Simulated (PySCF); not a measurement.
# C4H5FO5: NMR shielding calculation

- system: C4H5FO5
- method: GIAO PW91/6-311G** NMR shielding, non-relativistic, gas phase (PySCF 2.14.0)

The geometry comes from this level: GFN2-xTB. It belongs to a series of runs on one base structure; here: PW91/6-311G**; aux def2-qzvpp-jkfit. Figures and captions count atoms from 1; the log counts them from 0 in places.

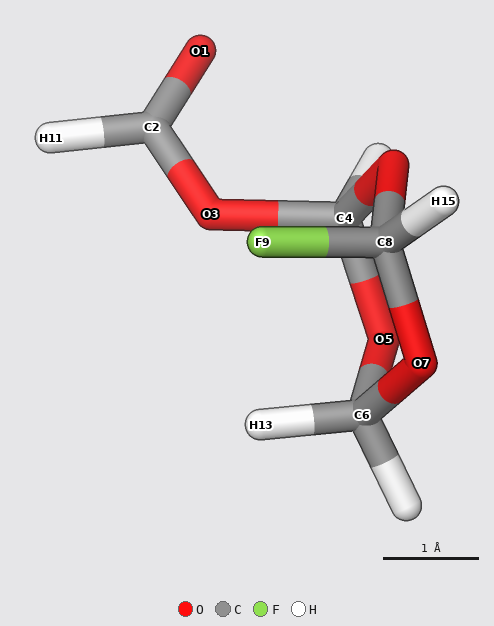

The input geometry (stick view, seen at a tilt; atoms are numbered from 1 in the order of the input). Bond lengths as drawn: C–F 1.38 Å, C–H 1.09 to 1.10 Å and C–O 1.19 to 1.42 Å.

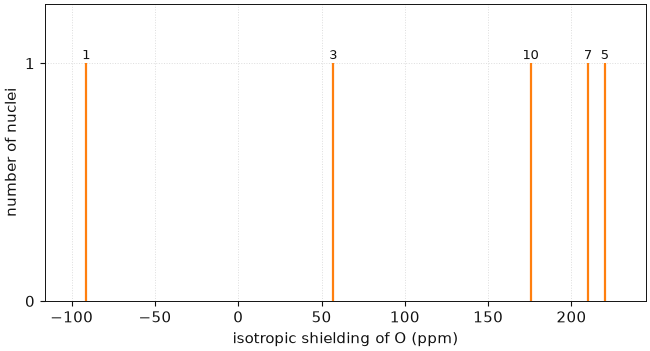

Isotropic shieldings of the oxygen nuclei in this fixed geometry, labelled by atom number; shielding grows to the right, so chemical shift grows to the left. The least shielded is O1 (−91.3 ppm), the most shielded O5 (220.0 ppm).

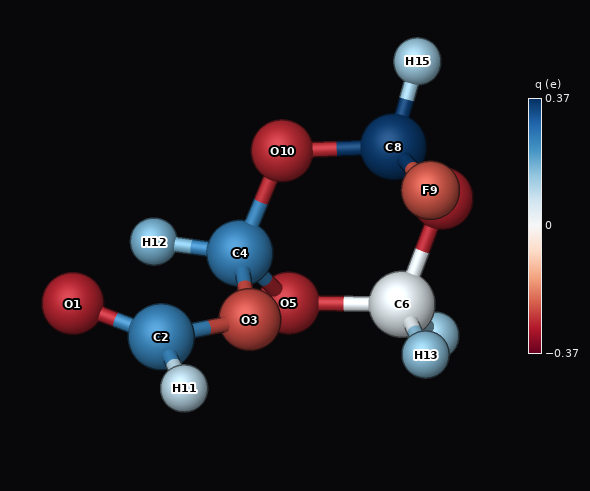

Mulliken charges, as the colour of each atom (ball-and-stick view, seen at a tilt; atoms are numbered from 1 in the order of the input; Mulliken charges depend strongly on the basis). By element: O −0.28 to −0.24, C +0.03 to +0.35, F −0.23 and H +0.10 to +0.17 e.

The input that produced these results follows, with the program's output.

### Input
```
{"job": {"kind": "nmr", "xc": "PW91", "basis": "6-311G**", "pop": true, "scf": {"aux": "def2-qzvpp-jkfit"}}, "charge": 0, "multiplicity": 1}
O      3.170907    -0.562663     0.075919
C      2.521701     0.432464     0.086329
O      1.199822     0.524616    -0.086502
C      0.471755    -0.678899    -0.283049
O     -0.372975    -0.534226    -1.358141
C     -1.428958     0.349425    -1.062262
O     -2.145739    -0.094927     0.068528
C     -1.323051    -0.262635     1.142984
F     -0.933999     0.974622     1.613988
O     -0.202739    -1.023077     0.891003
H      2.913218     1.450078     0.234208
H      1.169051    -1.501077    -0.494025
H     -1.043806     1.366591    -0.893560
H     -2.116360     0.318415    -1.907307
H     -1.883241    -0.750717     1.949974
```

The first line tells a small driver script what to run in PySCF; the rest is the geometry in Å.

Run as:
```bash
OMP_NUM_THREADS=1 python <driver script> task.json out
```

### What the program printed
```
final grid: 139336 points
cycle   1  E = -630.9842322493  dE =  2.095e+00  |g| = 1.537e+00  |ddm| = 3.342e+00
cycle   2  E = -629.5254937968  dE =  1.459e+00  |g| = 3.143e+00  |ddm| = 2.875e+00
cycle   3  E = -631.2390021194  dE = -1.714e+00  |g| = 8.216e-01  |ddm| = 2.392e+00
cycle   4  E = -631.3637707446  dE = -1.248e-01  |g| = 1.824e-01  |ddm| = 5.446e-01
cycle   5  E = -631.3678776037  dE = -4.107e-03  |g| = 9.428e-02  |ddm| = 1.291e-01
cycle   6  E = -631.3693248998  dE = -1.447e-03  |g| = 2.869e-02  |ddm| = 5.986e-02
cycle   7  E = -631.3694620353  dE = -1.371e-04  |g| = 6.738e-03  |ddm| = 1.870e-02
cycle   8  E = -631.3694705765  dE = -8.541e-06  |g| = 1.910e-03  |ddm| = 5.515e-03
cycle   9  E = -631.3694710356  dE = -4.591e-07  |g| = 1.020e-03  |ddm| = 1.590e-03
cycle  10  E = -631.3694712089  dE = -1.733e-07  |g| = 1.326e-04  |ddm| = 6.872e-04
cycle  11  E = -631.3694712098  dE = -8.722e-10  |g| = 1.150e-04  |ddm| = 1.423e-04
cycle  12  E = -631.3694712120  dE = -2.258e-09  |g| = 2.194e-05  |ddm| = 7.745e-05
cycle  13  E = -631.3694712120  dE = -2.933e-11  |g| = 1.769e-05  |ddm| = 2.106e-05
converged SCF energy = -631.3694712120

GIAO shielding tensors (ppm)
atom      isotropic    diamagn.    paramagn.     s11        s22        s33       span
  0 O      -91.274     400.586    -491.860   -360.339   -215.051    301.568    661.907
  1 C       30.252     248.935    -218.683    -70.749     72.026     89.479    160.228
  2 O       56.974     398.047    -341.073   -114.674    105.576    180.019    294.693
  3 C       81.412     251.998    -170.587     56.358     86.262    101.615     45.257
  4 O      219.976     393.014    -173.038    152.975    207.080    299.873    146.898
  5 C       99.333     250.520    -151.186     77.343     96.619    124.039     46.696
  6 O      209.875     393.611    -183.736    148.752    194.534    286.341    137.589
  7 C       66.990     245.424    -178.434     44.690     69.886     86.395     41.705
  8 F      262.406     474.971    -212.565    156.257    279.127    351.833    195.575
  9 O      175.436     395.274    -219.838    117.273    144.882    264.151    146.878
 10 H       23.833      27.368      -3.535     19.242     24.458     27.798      8.556
 11 H       24.546      31.622      -7.076     20.929     23.871     28.837      7.908
 12 H       25.474      31.529      -6.055     22.479     25.095     28.847      6.369
 13 H       26.865      29.070      -2.206     22.935     25.952     31.708      8.773
 14 H       25.542      27.247      -1.705     22.233     23.468     30.925      8.692
```

### Results in brief

| quantity | value |
| --- | --- |
| outcome | converged |
| total energy | −631.369471 hartree |
| HOMO | −6.92 eV |
| LUMO | −1.36 eV |
| dipole moment | 1.92 D |
| isotropic shielding, O | −91.3 to 220.0 ppm |
| isotropic shielding, C | 30.3 to 99.3 ppm |
| isotropic shielding, F | 262.4 ppm |
| isotropic shielding, H | 23.8 to 26.9 ppm |
| hardware | 1 CPU thread, shared host |
| wall time | 72 s |
| peak memory | 0.74 GiB |

### Notes

Settings chosen away from the usual ones: PW91/6-311G**; aux def2-qzvpp-jkfit.

Hardware: one thread of Arm Neoverse N1. The machine was shared with other jobs.
